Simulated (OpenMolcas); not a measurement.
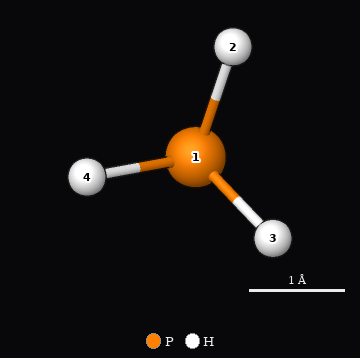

Fig. 1: The input geometry (ball-and-stick view, seen on its broad side; atoms are numbered from 1 in the order of the input).

PH3: geometry relaxation (part 1 of 2)

- system: PH3, SMILES P
- method: CASSCF/ANO-L-VDZP (OpenMolcas 26.06)

The run did not end well. The geometry comes from this level: PBE0-D4/def2-TZVP.

Input file:
```
&GATEWAY
 COORD
 4
 angstrom
 P        0.346000      -0.326500      -0.332800
 H        0.630900      -0.034000       1.027000
 H       -1.005500      -0.663000      -0.057200
 H        0.028700       1.023500      -0.636900
 BASIS=ANO-L-VDZP
 GROUP=NoSym
>>> COPY $CurrDir/step2.RasOrb $Project.RasOrb
>>> EXPORT MOLCAS_MAXITER=40
>>> Do While

&SEWARD

&RASSCF
 FILEORB=$Project.RasOrb
 SPIN=1
 NACTEL=6 0 0
 INACTIVE=6
 RAS2=6
 CIROOT=2 2 1
 RLXROOT=2
 ORBLISTING=Nothing

&SLAPAF
>>> EndDo
```

Machine: 1 thread of Intel Xeon @ 2.50GHz (Skylake/Cascade Lake), 96 GiB of memory available, shared host.

Launched with:
```bash
export MOLCAS_MEM=1860
pymolcas step8.input > step8.log
```

The program's output:
```
--- Start Module: gateway ---

                                              &GATEWAY

                       available to each process: 1.9 GB of memory, 1 thread

++    Symmetry information:
      ---------------------

                    Character Table for C1

                             E
                    a        1  x, y, xy, Rz, z, xz, Ry, yz, Rx, I
--

++    Basis set information:
      ----------------------

      Basis set label: P.ANO-L...4S3P1D.

      Electronic valence basis set:
      ------------------
      Associated Effective Charge  15.000000 au
      Associated Actual Charge     15.000000 au
      Nuclear Model: Point charge

      Shell  nPrim  nBasis  Cartesian Spherical Contaminant
         s      17       4        X
         p      12       3        X
         d       5       1                 X

      Basis set label: H.ANO-L...2S1P.

      Electronic valence basis set:
      ------------------
      Associated Effective Charge   1.000000 au
      Associated Actual Charge      1.000000 au
      Nuclear Model: Point charge

      Shell  nPrim  nBasis  Cartesian Spherical Contaminant
         s       8       2        X
         p       4       1        X
--

++    Molecular structure info:
      -------------------------

                    ************************************************
                    **** Cartesian Coordinates / bohr, angstrom ****
                    ************************************************

     Center  Label                x              y              z                     x              y              z
        1      P1               0.653845      -0.616996      -0.628901              0.346000      -0.326500      -0.332800
        2      H2               1.192228      -0.064251       1.940749              0.630900      -0.034000       1.027000
        3      H3              -1.900120      -1.252888      -0.108092             -1.005500      -0.663000      -0.057200
        4      H4               0.054235       1.934135      -1.203567              0.028700       1.023500      -0.636900

                    ***************************************
                    *    InterNuclear Distances / bohr    *
                    ***************************************

               1 P1            2 H2            3 H3            4 H4
    1 P1       0.000000
    2 H2       2.682999        0.000000
    3 H3       2.682972        3.895282        0.000000
    4 H4       2.682916        3.895548        3.895726        0.000000

                    *******************************************
                    *    InterNuclear Distances / angstrom    *
                    *******************************************

               1 P1            2 H2            3 H3            4 H4
    1 P1       0.000000
    2 H2       1.419782        0.000000
    3 H3       1.419768        2.061295        0.000000
    4 H4       1.419738        2.061435        2.061530        0.000000

                    **************************************
                    *    Valence Bond Angles / degree    *
                    **************************************
                          Atom centers                 Phi
                      2 H2       1 P1       3 H3        93.09
                      2 H2       1 P1       4 H4        93.10
                      3 H3       1 P1       4 H4        93.11
--

            Nuclear Potential Energy             17.54262184 au

--- Stop Module: gateway /rc=_RC_ALL_IS_WELL_ ---

>>> COPY step2.RasOrb step8.RasOrb

>>> EXPORT MOLCAS_MAXITER = 40

--- Start Module: seward ---

                                              &SEWARD

                       available to each process: 1.9 GB of memory, 1 thread

               SEWARD will generate:
                  Multipole Moment integrals up to order  2
                  Kinetic Energy integrals
                  Nuclear Attraction integrals (point charge)
                  One-Electron Hamiltonian integrals
                  Velocity integrals
                  Orbital angular momentum around (  0.5763  -0.5438  -0.5543 )
                  Velocity quadrupole around (  0.5763  -0.5438  -0.5543 )
                  Two-Electron Repulsion integrals

                   Integrals are discarded if absolute value <: 1.00E-14
                   Integral cutoff threshold is set to       <: 1.00E-16

            Nuclear Potential Energy             17.54262184 au

      Basis set specifications :
      Symmetry species         a
      Basis functions           33

--- Stop Module: seward /rc=_RC_ALL_IS_WELL_ ---
--- Module seward spent 1 second ---

--- Start Module: rasscf ---

                                              &RASSCF

                       available to each process: 1.9 GB of memory, 1 thread

      Header of the ONEINT file:
      --------------------------

      OrdInt status: non-squared

      Cartesian coordinates in angstrom:
      -----------------------------------------------------
      No.  Label        X            Y            Z
      -----------------------------------------------------
       1   P1         0.34600000  -0.32650000  -0.33280000
       2   H2         0.63090000  -0.03400000   1.02700000
       3   H3        -1.00550000  -0.66300000  -0.05720000
       4   H4         0.02870000   1.02350000  -0.63690000
      -----------------------------------------------------
      Nuclear repulsion energy =   17.54262184

++    Wave function specifications:
      -----------------------------

      Number of closed shell electrons          12
      Number of electrons in active shells       6
      Max number of holes in RAS1 space          0
      Max nr of electrons in RAS3 space          0
      Number of inactive orbitals                6
      Number of active orbitals                  6
      Number of secondary orbitals              21
      Spin quantum number                      0.0
      State symmetry                             1
--

++    Orbital specifications:
      -----------------------

      Symmetry species                           1
                                                 a
      Frozen orbitals                            0
      Inactive orbitals                          6
      Active orbitals                            6
      RAS1 orbitals                              0
      RAS2 orbitals                              6
      RAS3 orbitals                              0
      Secondary orbitals                        21
      Deleted orbitals                           0
      Number of basis functions                 33
--

++    CI expansion specifications:
      ----------------------------

      Number of CSFs                           175
      Number of spin combinations              210
      Number of determinants                   400
      Number of root(s) required                 2
      Root chosen for geometry opt.              2
      CI roots used                              1     2
      weights                                0.500 0.500
      highest root included in the CI            2
      max. size of the explicit Hamiltonian    175
--

++    Optimization specifications:
      ----------------------------

      RASSCF algorithm: Conventional
      Maximum number of macro iterations       200
      Maximum number of SX iterations          100
      Threshold for RASSCF energy            1.000E-08
      Threshold for max MO rotation          1.000E-01
      Threshold for max BLB element          1.000E-04
      Level shift parameter                  5.000E-01
      Make Quasi-Newton update
--

      The MO-coefficients are taken from the file:
      step8.RasOrb
      Title: RASSCF average (pseudo-natural) orbitals

      Total molecular charge    0.00

      ************************************************************************************************************************
      *                                            Wave function control section                                             *
      ************************************************************************************************************************

                                         RASSCF iterations: Energy and convergence statistics
                                         ----------------------------------------------------

          iter iter root      energy       change     param      element    value   shift minimum  type update hh:mm:ss
 Nr of preliminary CI iterations:   1
        1   1    4    0  -342.38374084    0.00E+00   5.06E-05    7  23 1  5.17E-06   0.15   0.00    SX    NO    0:00:00
        2   1    3    0  -342.38374084   -1.12E-09   3.32E-05    8  23 1  2.80E-06   0.15   0.00    SX    NO    0:00:00
        3   1    3    0  -342.38374084   -4.84E-10   2.78E-05   11  14 1 -2.11E-06   0.15   0.00    SX    NO    0:00:00
        4   1    3    0  -342.38374084   -2.78E-10   2.34E-05   11  14 1 -1.85E-06   0.15   0.00    SX    NO    0:00:00
      Convergence after  4 iterations
        5   1    3    0  -342.38374084   -1.78E-10   2.34E-05   11  14 1 -1.64E-06   0.15   0.00    SX    NO    0:00:00

      ************************************************************************************************************************
                                                      Wave function printout:
                       occupation of active orbitals, and spin coupling of open shells (u,d: Spin up or down)
      ************************************************************************************************************************

      Note: transformation to natural orbitals
      has been made, which may change the order of the CSFs.

      printout of CI-coefficients larger than  0.05 for root  1
      energy=    -342.511689
      conf/sym  111111     Coeff  Weight
             1  222000  -0.98685 0.97386
            20  2udu0d   0.05054 0.00255
            29  202200   0.06867 0.00472
            38  ud2u0d   0.07291 0.00532

      printout of CI-coefficients larger than  0.05 for root  2
      energy=    -342.255793
      conf/sym  111111     Coeff  Weight
             3  22u0d0  -0.98442 0.96908
            36  ud2ud0  -0.06115 0.00374
            72  20u2d0  -0.07362 0.00542
            84  uduudd   0.06712 0.00450

      Natural orbitals and occupation numbers for root  1
      sym 1:   1.981070   1.976395   1.996024   0.025634   0.000446   0.020431

      Natural orbitals and occupation numbers for root  2
      sym 1:   1.981156   1.969464   1.012502   0.027749   0.991336   0.017792

      ************************************************************************************************************************
      *                                                    Final results                                                     *
      ************************************************************************************************************************

++    Final optimization conditions:
      ------------------------------

      Average CI energy                            -342.38374084
      RASSCF energy for state  2                   -342.25579277
      Super-CI energy                                -0.00000000
      RASSCF energy change                           -0.00000000
      Max change in MO coefficients              -2.059E-05
      Max non-diagonal density matrix element     2.338E-05
      Maximum BLB matrix element                 -1.644E-06
      (orbital pair  11,  14 in symmetry   1)
      Norm of electronic gradient            9.092E-02
--

      Final state energy(ies):
      ------------------------

::    RASSCF root number  1 Total energy:   -342.51168892
::    RASSCF root number  2 Total energy:   -342.25579277
      Von Neumann Entropy (Root   1) =  0.18421

      Mulliken population analysis for root number:  1
      -----------------------------------------------

++    Molecular charges:
      ------------------

      Mulliken charges per centre
      ---------------------------

                P1      H2      H3      H4
      Total   14.7850  1.0910  1.0910  1.0330

      N-E      0.2150 -0.0910 -0.0910 -0.0330

      Total electronic charge=   18.000000

      Total            charge=   -0.000000
--

      Expectation values of various properties for root number:  1
      -----------------------------------------------------------

++    Molecular properties:
      ---------------------

      Charge (e):
                      =   -0.0000
      Dipole Moment (debye):
      Origin of the operator (angstrom)=    0.3050   -0.2878   -0.2933
                   X= -6.4933E-01               Y=  7.7857E-01               Z=  5.2840E-01           Total=  1.1432E+00
      Quadrupole Moment (debye*angstrom):
      Origin of the operator (angstrom)=    0.3050   -0.2878   -0.2933
                  XX= -1.5151E+01              XY=  6.0428E-01              XZ=  7.3911E-01              YY= -1.4695E+01
                  YZ= -7.5748E-01              ZZ= -1.5105E+01
      In traceless form (debye*angstrom)
                  XX= -2.5086E-01              XY=  9.0642E-01              XZ=  1.1087E+00              YY=  4.3307E-01
                  YZ= -1.1362E+00              ZZ= -1.8221E-01
--

      LoProp population analysis for root number:  1
      -----------------------------------------------

++    LoProp analysis:
      ----------------

++    Static properties:
      ------------------

      LoProp Charges per center

                   P1       H2       H3       H4
      Nuclear     15.0000   1.0000   1.0000   1.0000
      Electronic -14.9395  -1.0340  -1.0340  -0.9925

      Total        0.0605  -0.0340  -0.0340   0.0075
--

      Natural Bond Order analysis for root number:  1

++    Natural Bond Order analysis
      ---------------------------
      Based on LoProp computed density
      -------------------------------------------------------------------------------------
      Atom A       Atom B       Bond Order
      -------------------------------------------------------------------------------------
      NBO located      0.990 non-bonded electrons on atom P1
      NBO located      1.000 non-bonded electrons on atom P1
      NBO located      1.000 non-bonded electrons on atom P1
      NBO located      0.999 non-bonded electrons on atom P1
      NBO located      0.999 non-bonded electrons on atom P1
      The remaining    5.116 electrons are to be considered as diffuse
--

--

      Von Neumann Entropy (Root   2) =  1.18069

      Mulliken population analysis for root number:  2
      -----------------------------------------------

++    Molecular charges:
      ------------------

      Mulliken charges per centre
      ---------------------------

                P1      H2      H3      H4
      Total   13.8012  1.3898  1.3899  1.4191

      N-E      1.1988 -0.3898 -0.3899 -0.4191

      Total electronic charge=   18.000000

      Total            charge=   -0.000000
--

      Expectation values of various properties for root number:  2
      -----------------------------------------------------------

++    Molecular properties:
      ---------------------

      Charge (e):
                      =   -0.0000
      Dipole Moment (debye):
      Origin of the operator (angstrom)=    0.3050   -0.2878   -0.2933
                   X=  7.4753E-01               Y= -6.0131E-01               Z= -7.8089E-01           Total=  1.2370E+00
      Quadrupole Moment (debye*angstrom):
      Origin of the operator (angstrom)=    0.3050   -0.2878   -0.2933
                  XX= -2.4948E+01              XY= -6.2274E-01              XZ= -6.8648E-01              YY= -2.5047E+01
                  YZ=  5.9424E-01              ZZ= -2.4949E+01
      In traceless form (debye*angstrom)
                  XX=  4.9528E-02              XY= -9.3411E-01              XZ= -1.0297E+00              YY= -9.8673E-02
                  YZ=  8.9136E-01              ZZ=  4.9144E-02
--

      LoProp population analysis for root number:  2
      -----------------------------------------------

++    LoProp analysis:
      ----------------

++    Static properties:
      ------------------

      LoProp Charges per center

                   P1       H2       H3       H4
      Nuclear     15.0000   1.0000   1.0000   1.0000
      Electronic -14.3998  -1.1887  -1.1888  -1.2227

      Total        0.6002  -0.1887  -0.1888  -0.2227
--

      Natural Bond Order analysis for root number:  2
```

Time and hardware: the OpenMolcas run behind this (4 atoms in its input) lasted 22 s of wall time on one thread of Intel Xeon Platinum 8259CL (Skylake/Cascade Lake). The machine was shared, so the time is rough.
